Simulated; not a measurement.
# H2N: vertical spin-state energies, by script

Which spin state of H2N lies lowest at this geometry? A script is to give vertical spin-state energies; the system is H2N.

Program: an electronic-structure code through its Python package. Level of theory: PBE0+D4/def2-TZVPP. These are calculated values, not measurements.

### 1 The system

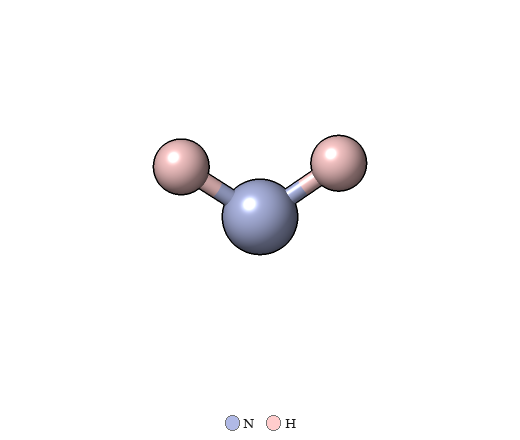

The starting structure, viewed from a chosen angle; nitrogen light blue, hydrogen pink.

The script reads h2n.xyz:

```xyz
3

N     0.30718   -0.18221    0.15144
H     0.15558    0.82026    0.17479
H    -0.46276   -0.63804   -0.32622
```

### 2 The code

The input, run_spin.py:

```python
"""Gap between spin states of H2N at one geometry."""

from dataclasses import dataclass

import dft as az


@dataclass(frozen=True)
class Options:
    basis: str = "def2-TZVPP"
    xc: str = "pbe0"
    dispersion: str = "d4"


opts = Options()

mol = az.Crystal.molecule_from_extxyz("h2n.xyz")

base = (
    mol.calculation()
    .basis(gaussian=opts.basis)
    .functional(opts.xc, dispersion=opts.dispersion)
)
found = {}
for unpaired in [1, 3]:
    r = base.spin("collinear", total=unpaired).run().report
    s = unpaired / 2
    found[unpaired] = r["free_energy_ev"]
    print(f"2S+1 = {unpaired + 1}: E = {found[unpaired]:.5f} eV, <S^2> = {abs(r['mean_field']['state']['spin_squared']):.3f} (pure state {s * (s + 1):.2f})")
lowest = min(found, key=found.get)
for unpaired, e in found.items():
    print(f"multiplicity {unpaired + 1}: {23.060548 * (e - found[lowest]):.1f} kcal/mol above the lowest")
```

### 3 The calls as engine input

The package turns the script's settings into the engine's input (first run):

```yaml
crystal:
  periodic: [false, false, false]
  atoms:
    - { symbol: "N", position_ang: [0.30718, -0.18221, 0.15144] }
    - { symbol: H, position_ang: [0.15558, 0.82026, 0.17479] }
    - { symbol: H, position_ang: [-0.46276, -0.63804, -0.32622] }
basis:
  gaussian:
    orbitals: def2-TZVPP
hamiltonian:
  xc: pbe0
  dispersion: d4
magnetization:
  spin_polarized: true
  initial_magnetization: 1.0
```

### 4 Launch

Run with:

```sh
> python run_spin.py
```

Standard output:

```text
2S+1 = 2: E = -1519.36225 eV, <S^2> = 0.754 (pure state 0.75)
2S+1 = 4: E = -1511.97246 eV, <S^2> = 3.753 (pure state 3.75)
multiplicity 2: 0.0 kcal/mol above the lowest
multiplicity 4: 170.4 kcal/mol above the lowest
```

Wall time 1.3 s (1 thread of Arm Neoverse V1, shared host); peak memory 0.14 GiB.

### 5 Inputs of later runs

The engine's inputs for the other runs:

Run 2, against run 1:

```diff
@@ -15 +15 @@
-  initial_magnetization: 1.0
+  initial_magnetization: 3.0
```

Lines on the test bed's own set-up are left out of the output.

### 6 The engine's runs

The 2 runs, in the order started:

```csv
run,2S+1,energy from run 1 (eV),<S²>,SCF cycles,CPU time (s)
1,2,0.0000,0.75,14,0.46
2,4,7.3898,3.75,14,0.45
```

### 7 Results

```
        quantity             value
   runs compared                 2
          lowest  run 1 (2S+1 = 2)
next above it by          7.390 eV
```

What this shows: In order: multiplicity 2 (+0.00 eV) and multiplicity 4 (+7.39 eV), all at the one geometry. The geometry is a force-field or estimated start, not a minimum of this method, and the basis set is short of its limit. All parts are taken at fixed geometry, without zero-point energy. The species is open-shell (spin multiplicity 2).
